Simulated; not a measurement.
## Electronic structure of H$_{7}$NSi$_{2}$···HCl in real space

```yaml
atoms:
  - { symbol: Si, position_ang: [-1.1093, 0.3207, 0.4444] }
  - { symbol: Cl, position_ang: [0.9181, -2.6885, -1.2806] }
  - { symbol: H, position_ang: [-2.0273, -0.1909, -0.6080] }
  - { symbol: H, position_ang: [-1.8038, 1.3589, 1.2533] }
  - { symbol: N, position_ang: [-0.6891, -0.9775, 1.4925] }
  - { symbol: H, position_ang: [1.2021, -1.4427, -1.4378] }
  - { symbol: Si, position_ang: [0.6939, 1.3834, -0.6396] }
  - { symbol: H, position_ang: [-0.3040, -1.8193, 1.0912] }
  - { symbol: H, position_ang: [-0.2639, -0.7757, 2.3833] }
  - { symbol: H, position_ang: [1.6771, 1.9275, 0.3379] }
  - { symbol: H, position_ang: [1.4524, 0.4169, -1.4993] }
  - { symbol: H, position_ang: [0.2536, 2.4872, -1.5372] }
```

The product side of a reaction path; geometry: PBE0-D4/def2-TZVP.

These are results of RKS PBE0-D4/def2-TZVPP, not measurements.

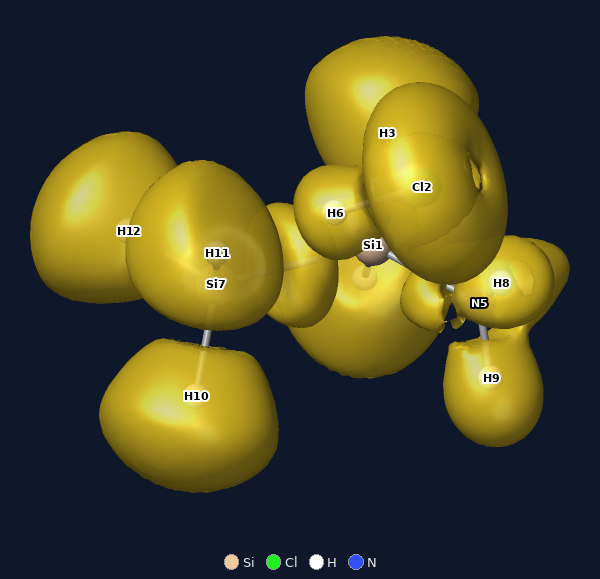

Figure 1. Isosurface of the ELF at 0.8 (yellow), seen from one side. Core shells and regions of very low density are left out.

Describe the localisation domains.

Answer. The ELF exceeds this value in one region between bonded Si–Si atoms (shared pairs), six regions around hydrogen nuclei, one ring or bowl of non-bonding electrons around Cl and one joined region spread over several atoms (H, N), in which their bonds and any lone pairs are merged. Profiles from the grid: H6···H11 (1.88 Å): the ELF dips to about 0.10 between them. Si–N (1.72 Å): the ELF peaks at about 0.90 between the atoms (a polar covalent bond).

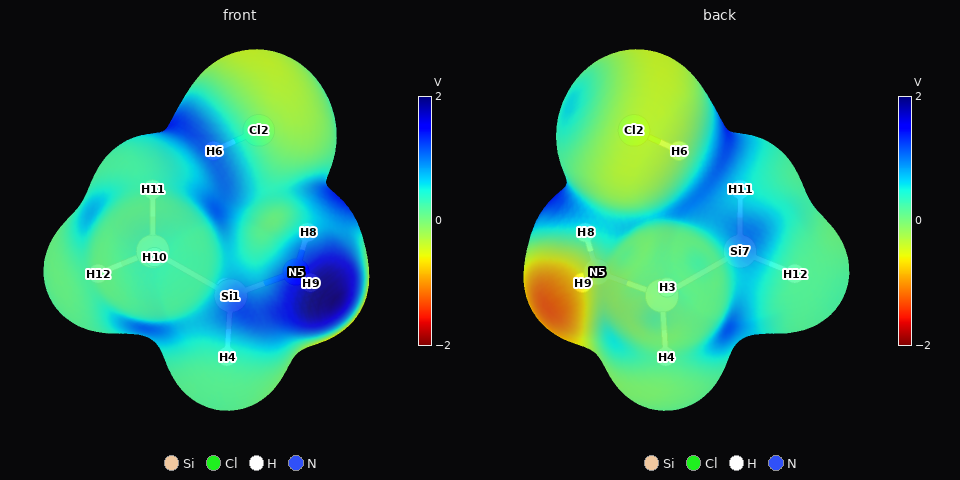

Figure 2. The molecular electrostatic potential painted on the density surface at 0.002 e/bohr³, seen from the front and from behind; red is negative and blue positive.

Where is the surface potential most negative and most positive?

Answer. The most negative region (about −1.2 V) lies over N5, the most positive (about +1.9 V) over H9. Cl2 shows a σ-hole: about +0.6 V at the tip opposite its bond, against about −0.1 V on its flanks. N5 is a likely acceptor of a hydrogen bond.

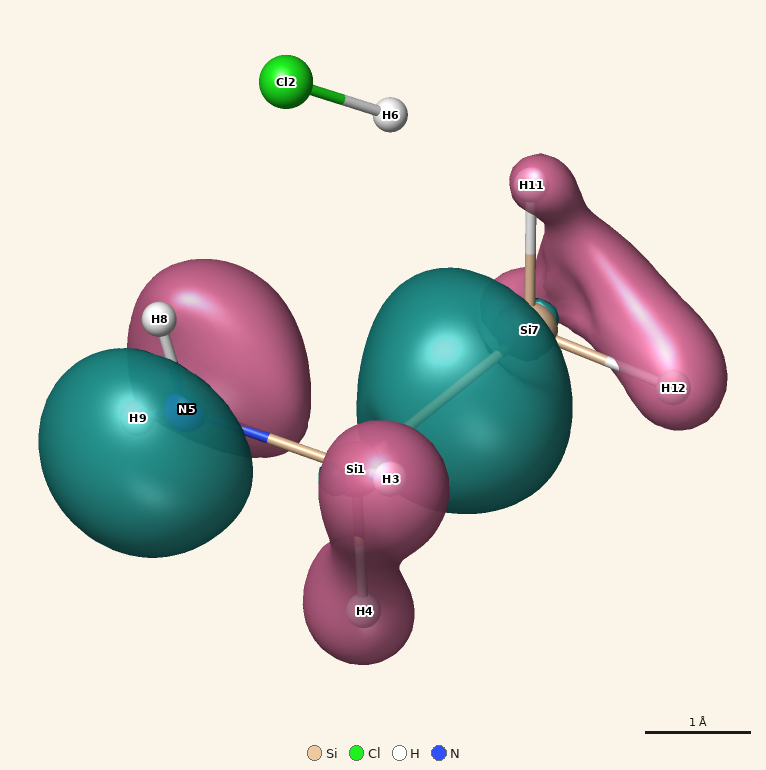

Figure 3. The HOMO at ±0.1 Å⁻³ᐟ² (teal and pink are the two phases), seen at an oblique angle.

Describe this orbital and give its energy.

Answer. It lies mainly on N5 (about 45 %), Si7 (about 20 %) and Si1 (about 15 %). Its energy is −7.14 eV.

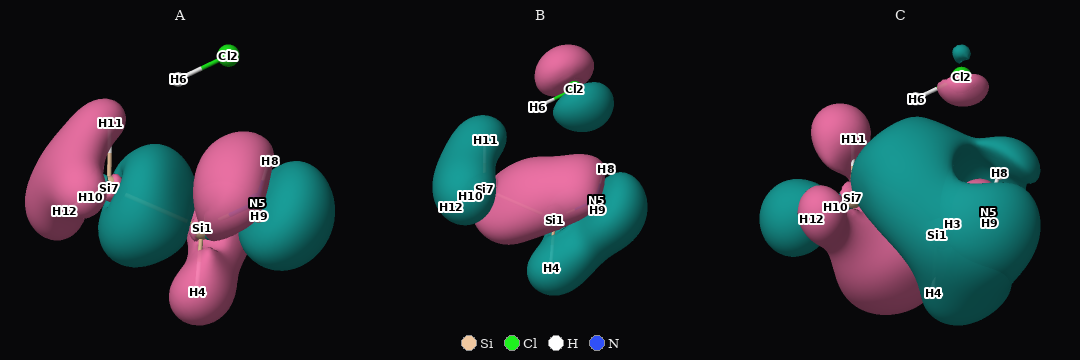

Figure 4. Three frontier orbitals at ±0.06 Å⁻³ᐟ² (teal and pink are the two phases), in no order.

Which picture is the HOMO−1, the HOMO and the LUMO?

Answer. B is the HOMO−1 (−9.16 eV). Its weight (Hirshfeld) is mainly on N5 (about 25 %), Si1 (about 25 %), Si7 (about 20 %) and Cl2 (about 10 %). A is the HOMO (−7.14 eV). It lies mainly on N5 (about 45 %), Si7 (about 20 %) and Si1 (about 15 %). C is the LUMO (−0.24 eV). By Hirshfeld shares it lies mainly on Si1 (about 35 %), Si7 (about 25 %), N5 (about 10 %), H9 (about 5 %) and H12 (about 5 %).

What is the HOMO–LUMO gap?

Answer. 6.90 eV between the orbital energies.

Cost: the PBE0-D4/def2-TZVPP run behind this (12 atoms in its input) took 7 s of wall time on 4 threads of Intel Xeon at 2.5 GHz. Launch command: `dft run in.yaml --threads 4 --pin off --events-out ev --progress --plain --max-ram 9574MiB`. The host was shared, and the program was a development build.
